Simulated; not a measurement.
The input:

```
crystal:
  lattice:
    - [3.6442089092, 2.89e-08, 0.0]
    - [-1.8221044796, 3.1559774776, 0.0]
    - [0.0, 0.0, 7.6687698]
  atoms:
    - { symbol: K, position: [0.0, 0.0, 0.5] }
    - { symbol: Hf, position: [0.6666666667, 0.3333333333, 0.0] }
    - { symbol: S, position: [0.3333333333, 0.6666666667, 0.202244] }
    - { symbol: S, position: [0.3333333333, 0.6666666667, 0.797756] }
basis:
  ecutwfc: 420
kpoints:
  mp_grid: { grid: [12, 12, 6] }
  band_path:
    path:
      - [[0.0, 0.0, 0.0], [0.5, 0.0, 0.0], [0.33333333, 0.33333333, 0.0], [0.0, 0.0, 0.0], [0.0, 0.0, 0.5], [0.5, 0.0, 0.5], [0.33333333, 0.33333333, 0.5], [0.0, 0.0, 0.5]]
      - [[0.5, 0.0, 0.5], [0.5, 0.0, 0.0]]
      - [[0.33333333, 0.33333333, 0.5], [0.33333333, 0.33333333, 0.0]]
    npoints: 10
hamiltonian:
  xc: pbe
scf:
  occupations: { method: gaussian, width: 0.1 }
output:
  forces: true
  stress: true
  eigenvalues: true
  populations: true
  dos: { projected: true, de: 0.02 }
  bader: false
  write_density: true
  write_potential: true
  elf: true
  volumetric_format: npy
magnetization:
  noncollinear: true
  spin_orbit: true
```

Launched with:
```bash
dft run input.yaml --threads 1 --pin off --max-ram 3072MiB --backend cpu --events-out ev --progress --plain --runs-dir out
```

What does the calculation give for the electronic structure? The path is Γ–M–K–Γ–A–L–H–A|L–M|H–K.

A metal: 2 spinor bands cross the Fermi level along this path (the two partners of a degenerate pair count as two). Bands cross the Fermi level on Γ–M, M–K, K–Γ, A–L, L–H and H–A, and not on Γ–A, L–M and H–K. At K the nearest levels lie 2.70 eV below and 0.50 eV above the Fermi level. The density of states at the Fermi level isn't well fixed here: it changes fast, and within 0.3 eV it runs from 1.3 to 3 per eV and cell.

The structure is an invented one, so it need not be a known or stable phase.

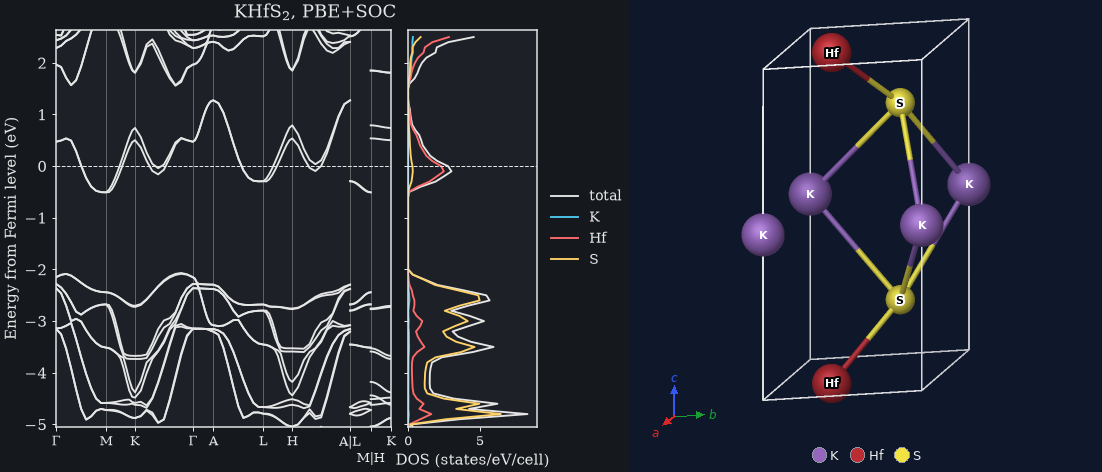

Band structure and density of states, beside the structure. Energies are counted from the Fermi level. The partial curves are projected on Löwdin-orthogonalised atomic shells.

Timing: the PBE single point with spin-orbit coupling behind this (4 atoms in its input) took 1.7 min (wall time) on one thread of Intel Xeon 6975P-C (Granite Rapids), with a peak memory of 1 GiB. The host was shared, and the program was a development build.
